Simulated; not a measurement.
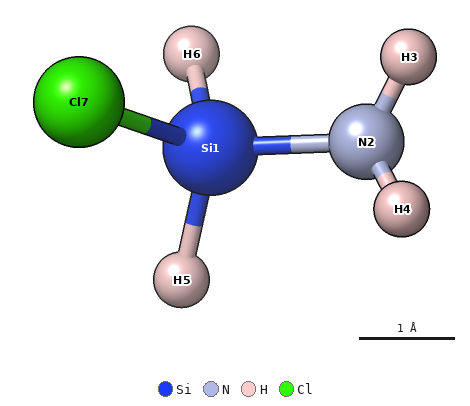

**Figure 1.** The input geometry (ball-and-stick view, seen at a tilt; atoms are numbered from 1 in the order of the input). Bond lengths as drawn: Cl–Si 2.09 Å, H–N 1.01 Å, H–Si 1.48 Å and N–Si 1.71 Å.

## Run report: SiNH4Cl, molecular dynamics (part 1 of 2)

The run: molecular dynamics of SiNH4Cl. Method and program: RKS r2SCANh-D4/def2-SVP.

One setting was made poor on purpose. It belongs to a series of runs on one base structure; here: dynamics from the start. Figures and captions count atoms from 1; the log counts them from 0 in places.

### Input
```yaml
crystal:
  periodic: [false, false, false]
  atoms:
    - { symbol: Si, position_ang: [-0.010273, 0.023541, 0.061571] }
    - { symbol: "N", position_ang: [0.055289, 0.141728, 1.767702] }
    - { symbol: H, position_ang: [-0.799134, 0.239648, 2.304033] }
    - { symbol: H, position_ang: [0.744423, -0.389648, 2.287319] }
    - { symbol: H, position_ang: [1.370176, 0.14123, -0.464291] }
    - { symbol: H, position_ang: [-0.91669, 1.081258, -0.444403] }
    - { symbol: Cl, position_ang: [-0.757892, -1.784457, -0.673632] }
basis:
  gaussian: { orbitals: def2-SVP }
hamiltonian:
  xc: r2scanh
  dispersion: d4
md:
  timestep: 2.5
  n_steps: 40
  ensemble: nvt_nose_hoover
  temperature: 500.0
  initial_velocities: maxwell_boltzmann
  seed: 721631
  nose_hoover: { tau: 300.0, chain_length: 1 }
```

Machine: 2 threads of Intel Xeon @ 2.50GHz (Skylake/Cascade Lake), 32 GiB of memory available, shared host.

Launched with:
```bash
dft run input.yaml --threads 2 --pin off --max-ram 3072MiB --backend cpu --events-out ev --progress --plain --runs-dir out
```

### What the program printed
```
Engine: dft, x86_64-unknown-linux-gnu
Functional definition: r2SCANh
  parameter a = 0.1
  parameter k0 = 0.174
  parameter k1 = 0.065
  parameter a1 = 4.9479
  exchange = (1 - a)*r2scan_x(k0 = k0, k1 = k1, a1 = a1) + a*exact_x
  correlation = r2scan_c
722 factors; integrals over basis functions are off by at most 4.3e-4 eV
mean field evaluation 1: about -21942.4572 eV, gradient 5.0e1 eV
mean field evaluation 2: about -21933.4345 eV, gradient 7.7e1 eV
mean field evaluation 4: about -21947.3977 eV, gradient 2.0e0 eV
mean field evaluation 8: about -21947.4069 eV, gradient 1.5e-1 eV
mean field evaluation 16: about -21947.4070 eV, gradient 2.3e-5 eV
mean field -21947.40700668 eV, -806.5523310088 hartree, gradient 2.3e-5 eV, S^2 0.000000; 0 other end points of the search recorded, 0 dependent functions left out
the calculation of the forces begins
reference -21947.40701407 eV, -806.5523312804 hartree; 21, 21 occupied and 49, 49 virtual orbitals, 722 factors
md step     0: t =     0.00 fs  T =   500.0 K  F+E_penalty+E_count = -21947.43852557 eV  E_kin = 0.323150 eV  conserved = -21947.11537557 eV  (24 SCF iters)
these checks for a lower state are left out or cut short: starts, cluster_reference, orbital_swaps, neighbouring_geometries, increment
722 factors; integrals over basis functions are off by at most 4.8e-4 eV
mean field -21947.32754971 eV, -806.5494110190 hartree, gradient 2.2e-5 eV, S^2 0.000000; 0 other end points of the search recorded, 0 dependent functions left out
[... from here on the field's lines of each further geometry are left out, up to the last ...]
md step     1: t =     2.50 fs  T =   406.6 K  F+E_penalty+E_count = -21947.35905581 eV  E_kin = 0.262754 eV  conserved = -21947.09630250 eV  (26 SCF iters, 5 dispersion substeps)
md step     2: t =     5.00 fs  T =   226.5 K  F+E_penalty+E_count = -21947.24005256 eV  E_kin = 0.146410 eV  conserved = -21947.09364967 eV  (26 SCF iters, 5 dispersion substeps)
md step     3: t =     7.50 fs  T =    92.2 K  F+E_penalty+E_count = -21947.16238036 eV  E_kin = 0.059569 eV  conserved = -21947.10282828 eV  (26 SCF iters, 5 dispersion substeps)
md step     4: t =    10.00 fs  T =    62.6 K  F+E_penalty+E_count = -21947.12988319 eV  E_kin = 0.040466 eV  conserved = -21947.08944458 eV  (25 SCF iters, 5 dispersion substeps)
md step     5: t =    12.50 fs  T =   164.6 K  F+E_penalty+E_count = -21947.20071153 eV  E_kin = 0.106384 eV  conserved = -21947.09438012 eV  (25 SCF iters, 5 dispersion substeps)
md step     6: t =    15.00 fs  T =   328.0 K  F+E_penalty+E_count = -21947.32184890 eV  E_kin = 0.211987 eV  conserved = -21947.10998246 eV  (24 SCF iters, 5 dispersion substeps)
md step     7: t =    17.50 fs  T =   419.7 K  F+E_penalty+E_count = -21947.37042685 eV  E_kin = 0.271240 eV  conserved = -21947.09942257 eV  (26 SCF iters, 5 dispersion substeps)
md step     8: t =    20.00 fs  T =   392.2 K  F+E_penalty+E_count = -21947.34980706 eV  E_kin = 0.253485 eV  conserved = -21947.09668968 eV  (26 SCF iters, 5 dispersion substeps)
md step     9: t =    22.50 fs  T =   263.4 K  F+E_penalty+E_count = -21947.27636394 eV  E_kin = 0.170229 eV  conserved = -21947.10661514 eV  (26 SCF iters, 5 dispersion substeps)
md step    10: t =    25.00 fs  T =   100.1 K  F+E_penalty+E_count = -21947.14725194 eV  E_kin = 0.064670 eV  conserved = -21947.08313137 eV  (24 SCF iters, 5 dispersion substeps)
md step    11: t =    27.50 fs  T =    39.8 K  F+E_penalty+E_count = -21947.09934340 eV  E_kin = 0.025691 eV  conserved = -21947.07423318 eV  (25 SCF iters, 5 dispersion substeps)
md step    12: t =    30.00 fs  T =   143.9 K  F+E_penalty+E_count = -21947.19111349 eV  E_kin = 0.093010 eV  conserved = -21947.09873469 eV  (25 SCF iters, 5 dispersion substeps)
md step    13: t =    32.50 fs  T =   293.9 K  F+E_penalty+E_count = -21947.25605969 eV  E_kin = 0.189958 eV  conserved = -21947.06686480 eV  (23 SCF iters, 5 dispersion substeps)
md step    14: t =    35.00 fs  T =   407.0 K  F+E_penalty+E_count = -21947.31450432 eV  E_kin = 0.263016 eV  conserved = -21947.05247539 eV  (26 SCF iters, 5 dispersion substeps)
md step    15: t =    37.50 fs  T =   441.3 K  F+E_penalty+E_count = -21947.37452353 eV  E_kin = 0.285199 eV  conserved = -21947.09059030 eV  (25 SCF iters, 5 dispersion substeps)
md step    16: t =    40.00 fs  T =   322.8 K  F+E_penalty+E_count = -21947.20286777 eV  E_kin = 0.208597 eV  conserved = -21946.99579233 eV  (26 SCF iters, 5 dispersion substeps)
md step    17: t =    42.50 fs  T =   165.3 K  F+E_penalty+E_count = -21947.01265288 eV  E_kin = 0.106823 eV  conserved = -21946.90752235 eV  (26 SCF iters, 5 dispersion substeps)
md step    18: t =    45.00 fs  T =   194.2 K  F+E_penalty+E_count = -21947.10565250 eV  E_kin = 0.125526 eV  conserved = -21946.98195486 eV  (24 SCF iters, 5 dispersion substeps)
md step    19: t =    47.50 fs  T =   245.2 K  F+E_penalty+E_count = -21946.73322362 eV  E_kin = 0.158498 eV  conserved = -21946.57673316 eV  (25 SCF iters, 5 dispersion substeps)
md step    20: t =    50.00 fs  T =   683.0 K  F+E_penalty+E_count = -21946.29690510 eV  E_kin = 0.441404 eV  conserved = -21945.85790404 eV  (52 SCF iters, 5 dispersion substeps)
md step    21: t =    52.50 fs  T =   705.3 K  F+E_penalty+E_count = -21946.30644116 eV  E_kin = 0.455854 eV  conserved = -21945.85356379 eV  (27 SCF iters, 5 dispersion substeps)
md step    22: t =    55.00 fs  T =  1031.2 K  F+E_penalty+E_count = -21947.24692500 eV  E_kin = 0.666454 eV  conserved = -21946.58412451 eV  (28 SCF iters, 5 dispersion substeps)
md step    23: t =    57.50 fs  T =  1113.4 K  F+E_penalty+E_count = -21946.75627076 eV  E_kin = 0.719569 eV  conserved = -21946.04109714 eV  (27 SCF iters, 5 dispersion substeps)
md step    24: t =    60.00 fs  T =  1611.3 K  F+E_penalty+E_count = -21945.49337998 eV  E_kin = 1.041408 eV  conserved = -21944.45713980 eV  (29 SCF iters, 5 dispersion substeps)
md step    25: t =    62.50 fs  T =   173.1 K  F+E_penalty+E_count = -21944.60036420 eV  E_kin = 0.111849 eV  conserved = -21944.49406834 eV  (28 SCF iters, 5 dispersion substeps)
md step    26: t =    65.00 fs  T =  1746.1 K  F+E_penalty+E_count = -21945.52079201 eV  E_kin = 1.128510 eV  conserved = -21944.39821153 eV  (28 SCF iters, 5 dispersion substeps)
md step    27: t =    67.50 fs  T =   409.0 K  F+E_penalty+E_count = -21945.95694579 eV  E_kin = 0.264330 eV  conserved = -21945.69883185 eV  (29 SCF iters, 7 dispersion substeps)
md step    28: t =    70.00 fs  T =  1102.9 K  F+E_penalty+E_count = -21946.60490714 eV  E_kin = 0.712826 eV  conserved = -21945.89846056 eV  (28 SCF iters, 7 dispersion substeps)
md step    29: t =    72.50 fs  T =   561.2 K  F+E_penalty+E_count = -21945.96442534 eV  E_kin = 0.362686 eV  conserved = -21945.60824002 eV  (28 SCF iters, 7 dispersion substeps)
md step    30: t =    75.00 fs  T =  1619.0 K  F+E_penalty+E_count = -21946.76446514 eV  E_kin = 1.046330 eV  conserved = -21945.72472389 eV  (29 SCF iters, 7 dispersion substeps)
md step    31: t =    77.50 fs  T =  8978.1 K  F+E_penalty+E_count = -21942.97466102 eV  E_kin = 5.802524 eV  conserved = -21937.17661549 eV  (29 SCF iters, 7 dispersion substeps)
md step    32: t =    80.00 fs  T = 45062.8 K  F+E_penalty+E_count = -21940.12628871 eV  E_kin = 29.124081 eV  conserved = -21910.91974645 eV  (64 SCF iters, 15 dispersion substeps)
md step    33: t =    82.50 fs  T = 42348.8 K  F+E_penalty+E_count = -21938.90158834 eV  E_kin = 27.370044 eV  conserved = -21911.03374250 eV  (38 SCF iters, 21 dispersion substeps)
md step    34: t =    85.00 fs  T = 40554.2 K  F+E_penalty+E_count = -21938.46059839 eV  E_kin = 26.210150 eV  conserved = -21911.04509052 eV  (34 SCF iters, 21 dispersion substeps)
md step    35: t =    87.50 fs  T = 40178.2 K  F+E_penalty+E_count = -21939.63479417 eV  E_kin = 25.967198 eV  conserved = -21911.47977822 eV  (37 SCF iters, 21 dispersion substeps)
md step    36: t =    90.00 fs  T = 47432.3 K  F+E_penalty+E_count = -21935.48202718 eV  E_kin = 30.655498 eV  conserved = -21901.24312647 eV  (45 SCF iters, 21 dispersion substeps)
md step    37: t =    92.50 fs  T = 87303.6 K  F+E_penalty+E_count = -21933.28704686 eV  E_kin = 56.424293 eV  conserved = -21870.45040833 eV  (88 SCF iters, 19 dispersion substeps)
md step    38: t =    95.00 fs  T = 78601.2 K  F+E_penalty+E_count = -21933.00159654 eV  E_kin = 50.799953 eV  conserved = -21871.20681913 eV  (47 SCF iters, 17 dispersion substeps)
md step    39: t =    97.50 fs  T = 70624.0 K  F+E_penalty+E_count = -21933.01920557 eV  E_kin = 45.644260 eV  conserved = -21871.20933867 eV  (36 SCF iters, 17 dispersion substeps)
the calculation of the forces begins
reference -21933.05249014 eV, -806.0248122556 hartree; 21, 21 occupied and 49, 49 virtual orbitals, 712 factors
712 factors; integrals over basis functions are off by at most 5.2e-4 eV
mean field evaluation 352: about -21921.9986 eV, gradient 1.4e1 eV
mean field -21933.05247516 eV, -806.0248117051 hartree, gradient 2.7e-5 eV, S^2 0.000000; 5 other end points of the search recorded, 0 dependent functions left out
the calculation of the forces begins
reference -21933.05249014 eV, -806.0248122556 hartree; 21, 21 occupied and 49, 49 virtual orbitals, 712 factors
md step    40: t =   100.00 fs  T = 62297.5 K  F+E_penalty+E_count = -21933.07586899 eV  E_kin = 40.262902 eV  conserved = -21871.20780062 eV  (127 SCF iters, 17 dispersion substeps)
```

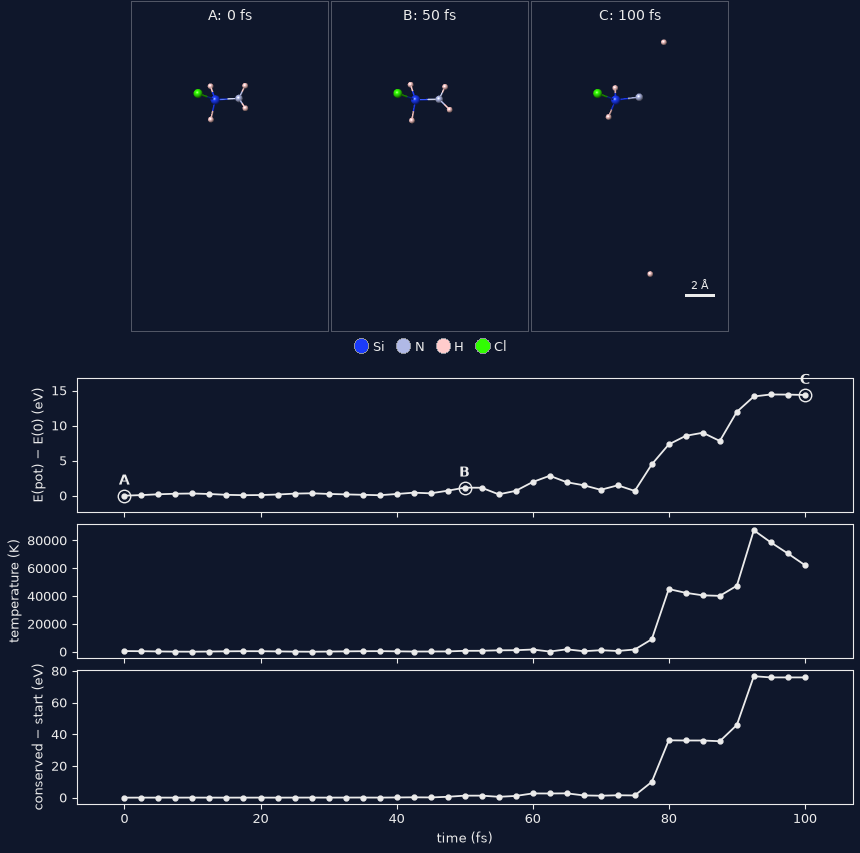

**Figure 2.** Frames of the molecular dynamics (ball-and-stick, seen at a tilt) above the curves, on which the letters mark them. The trajectory kept here has 41 frames over 100 fs. The temperature starts at 500 K, ranges from 40 to 87304 K and averages 25435 K over the second half. The potential energy ends 14.363 eV above its first value. The conserved quantity stays within 77 eV. After an unweighted best fit of the last frame on the first, the root-mean-square displacement is 5.58 Å, and H4 has moved furthest (12.16 Å).

```
Total energy: -21933.07588397 eV, -806.0256719632 hartree
Atom 0 at    -0.011421     0.034896    -0.049268 Å, force     1.091922     1.099999     0.860916 eV/Å
Atom 1 at    -0.228033     1.116198     1.276465 Å, force    -0.603136    -0.933935    -1.692272 eV/Å
Atom 2 at    -5.893115    -3.926896     5.316621 Å, force     0.002356    -0.000942     0.000415 eV/Å
Atom 3 at     9.382816   -10.320689     8.392669 Å, force    -0.002300     0.000955    -0.000468 eV/Å
Atom 4 at     1.352632     0.202289    -0.603402 Å, force     0.248217    -0.625233    -0.175349 eV/Å
Atom 5 at    -0.540601     1.292401    -0.741279 Å, force    -0.534526     0.363407     0.809674 eV/Å
Atom 6 at    -0.756014    -1.785369    -0.638589 Å, force    -0.202532     0.095749     0.197084 eV/Å
Dipole moment:     0.090324    -0.167635    -0.287419 e Å
```

### Trajectory as extended XYZ (Å, eV, eV/Å), 41 frames, from step=0 to step=40
```
7
Properties=species:S:1:pos:R:3:forces:R:3 step=0 time_fs=0.0 energy=-21947.43853 temperature=500.0
Si   -0.0103    0.0235    0.0616    0.0038  -0.0100   0.0046
N     0.0553    0.1417    1.7677   -0.0039  -0.0001  -0.0004
H    -0.7991    0.2396    2.3040    0.0001   0.0010   0.0004
H     0.7444   -0.3896    2.2873    0.0001  -0.0001   0.0004
H     1.3702    0.1412   -0.4643    0.0086   0.0012  -0.0047
H    -0.9167    1.0813   -0.4444   -0.0076   0.0019  -0.0015
Cl   -0.7579   -1.7845   -0.6736   -0.0011   0.0062   0.0011
7
Properties=species:S:1:pos:R:3:forces:R:3 step=1 time_fs=2.5 energy=-21947.35906 temperature=406.6
Si   -0.0165    0.0229    0.0584    0.1050  -0.2752   0.3479
N     0.0695    0.1372    1.7656   -1.8169   0.5780   0.6048
H    -0.8183    0.2661    2.2992    0.9736  -0.0836  -0.6687
H     0.7155   -0.3460    2.3626    0.4958  -0.2912  -0.0392
H     1.3951    0.0513   -0.3823   -0.0211   0.2567  -0.2771
H    -0.9930    1.0318   -0.4537    0.3662   0.0101   0.1060
Cl   -0.7557   -1.7802   -0.6744   -0.1027  -0.1949  -0.0737
7
Properties=species:S:1:pos:R:3:forces:R:3 step=2 time_fs=5.0 energy=-21947.24005 temperature=226.5
Si   -0.0226    0.0216    0.0560    0.5425  -0.5741   0.6545
N     0.0759    0.1351    1.7660    0.3761  -0.1292   0.4093
H    -0.7791    0.2875    2.2543   -0.8627   0.2471   0.4390
H     0.7162   -0.3197    2.4356   -0.1835   0.2378  -1.0447
H     1.4188   -0.0233   -0.3168   -0.2130   0.4487  -0.4489
H    -1.0473    0.9829   -0.4567    0.5335   0.1564   0.1329
Cl   -0.7537   -1.7762   -0.6752   -0.1929  -0.3866  -0.1421
7
Properties=species:S:1:pos:R:3:forces:R:3 step=3 time_fs=7.5 energy=-21947.16238 temperature=92.2
Si   -0.0274    0.0191    0.0550    0.9982  -0.8480   0.9795
N     0.0840    0.1325    1.7683   -1.1014   0.5651  -0.1317
H    -0.7916    0.3237    2.2356   -0.2083   0.0986   0.2131
H     0.7059   -0.2793    2.4461    0.4536  -0.2387  -0.3699
H     1.4297   -0.0711   -0.2782   -0.3211   0.5613  -0.5558
H    -1.0697    0.9434   -0.4517    0.4476   0.4116   0.0612
Cl   -0.7521   -1.7729   -0.6763   -0.2685  -0.5500  -0.1964
7
Properties=species:S:1:pos:R:3:forces:R:3 step=4 time_fs=10.0 energy=-21947.12988 temperature=62.6
Si   -0.0302    0.0148    0.0561    1.1590  -0.9293   1.1716
N     0.0872    0.1324    1.7699   -2.5312   1.1055  -0.2129
H    -0.8166    0.3658    2.2298    1.0068  -0.2737  -0.1893
H     0.7227   -0.2531    2.4344    0.6318  -0.4118   0.0969
H     1.4215   -0.0853   -0.2728   -0.2055   0.5769  -0.6006
H    -1.0654    0.9284   -0.4430    0.2657   0.5986  -0.0357
Cl   -0.7509   -1.7705   -0.6777   -0.3266  -0.6662  -0.2300
7
Properties=species:S:1:pos:R:3:forces:R:3 step=5 time_fs=12.5 energy=-21947.20071 temperature=164.6
Si   -0.0304    0.0085    0.0597    0.9124  -0.6362   1.0426
N     0.0796    0.1370    1.7707    0.2841  -0.0204  -0.0422
H    -0.7813    0.3915    2.2126   -0.3965   0.0705   0.7180
H     0.7774   -0.2515    2.4285   -0.6863   0.2960  -0.8893
H     1.4009   -0.0649   -0.3034    0.0208   0.5044  -0.5549
H    -1.0452    0.9494   -0.4365    0.2248   0.5024  -0.0417
Cl   -0.7502   -1.7693   -0.6795   -0.3594  -0.7168  -0.2325
7
Properties=species:S:1:pos:R:3:forces:R:3 step=6 time_fs=15.0 energy=-21947.32185 temperature=328.0
Si   -0.0287    0.0008    0.0656    0.4884   0.0122   0.6381
N     0.0732    0.1415    1.7712   -0.3900   0.3058  -0.7844
H    -0.7697    0.4214    2.2383   -0.1956   0.0034   0.5924
H     0.7910   -0.2322    2.3695    0.0639  -0.1311   0.0712
H     1.3816   -0.0144   -0.3672    0.0796   0.3602  -0.3600
H    -1.0115    1.0003   -0.4325    0.3109   0.1411   0.0403
Cl   -0.7502   -1.7693   -0.6818   -0.3571  -0.6916  -0.1976
7
Properties=species:S:1:pos:R:3:forces:R:3 step=7 time_fs=17.5 energy=-21947.37043 temperature=419.7
Si   -0.0259   -0.0068    0.0728    0.3118   0.7067  -0.0239
N     0.0652    0.1473    1.7684   -1.6189   0.7559  -0.2194
H    -0.7698    0.4516    2.2995    0.9571  -0.4214  -0.3095
H     0.8084   -0.2208    2.3146    0.5251  -0.3575   0.6164
H     1.3670    0.0577   -0.4525   -0.1233   0.1403  -0.0074
H    -0.9592    1.0597   -0.4261    0.2685  -0.2088   0.0874
Cl   -0.7507   -1.7704   -0.6843   -0.3203  -0.6151  -0.1435
7
Properties=species:S:1:pos:R:3:forces:R:3 step=8 time_fs=20.0 energy=-21947.34981 temperature=392.2
Si   -0.0225   -0.0129    0.0800    0.3287   1.1786  -0.6642
N     0.0501    0.1563    1.7647    1.6068  -0.6818   0.5590
H    -0.7127    0.4566    2.3422   -0.2815   0.0379   0.2466
H     0.8573   -0.2308    2.2967   -1.1088   0.4368  -0.4631
H     1.3451    0.1382   -0.5383   -0.2843  -0.1360   0.3639
H    -0.8908    1.1067   -0.4144   -0.0068  -0.3312   0.0347
Cl   -0.7519   -1.7727   -0.6871   -0.2541  -0.5044  -0.0768
7
Properties=species:S:1:pos:R:3:forces:R:3 step=9 time_fs=22.5 energy=-21947.27636 temperature=263.4
Si   -0.0183   -0.0165    0.0857    0.1718   1.3616  -0.9940
N     0.0420    0.1625    1.7633    0.8530  -0.3524   0.2271
H    -0.6724    0.4638    2.3996   -0.4139   0.0960  -0.0046
H     0.8398   -0.2146    2.2510    0.0880  -0.1271   0.2953
H     1.3061    0.2105   -0.6024   -0.1214  -0.3821   0.5598
H    -0.8228    1.1338   -0.4006   -0.4020  -0.2288  -0.0823
Cl   -0.7534   -1.7757   -0.6900   -0.1753  -0.3672  -0.0014
7
Properties=species:S:1:pos:R:3:forces:R:3 step=10 time_fs=25.0 energy=-21947.14725 temperature=100.1
Si   -0.0138   -0.0172    0.0893   -0.2689   1.3279  -1.0330
N     0.0375    0.1671    1.7629   -0.5523   0.2829   0.7545
H    -0.6569    0.4767    2.4568    0.2869  -0.2248  -0.9507
H     0.8276   -0.2060    2.2230    0.9992  -0.5557   0.8194
H     1.2599    0.2600   -0.6329    0.3260  -0.5038   0.5064
H    -0.7789    1.1473   -0.3918   -0.6974  -0.1025  -0.1646
Cl   -0.7553   -1.7794   -0.6930   -0.0935  -0.2240   0.0680
7
Properties=species:S:1:pos:R:3:forces:R:3 step=11 time_fs=27.5 energy=-21947.09934 temperature=39.8
Si   -0.0099   -0.0150    0.0907   -0.7972   1.2873  -0.8700
N     0.0307    0.1730    1.7658    2.6890  -1.2324   1.0356
H    -0.6241    0.4763    2.4572   -0.6687   0.1959  -0.0264
H     0.8751   -0.2307    2.2440   -1.2525   0.5091  -0.4876
H     1.2331    0.2795   -0.6332    0.7243  -0.4924   0.3368
H    -0.7767    1.1546   -0.3928   -0.6868  -0.1832  -0.1221
Cl   -0.7573   -1.7835   -0.6958   -0.0082  -0.0842   0.1337
```

Time and hardware: the r2SCANh-D4/def2-SVP dynamics run behind this (7 atoms in its input) took 87 s on 2 threads of Intel Xeon Platinum 8259CL (Skylake/Cascade Lake). The machine was shared with other jobs. The program was a development build.
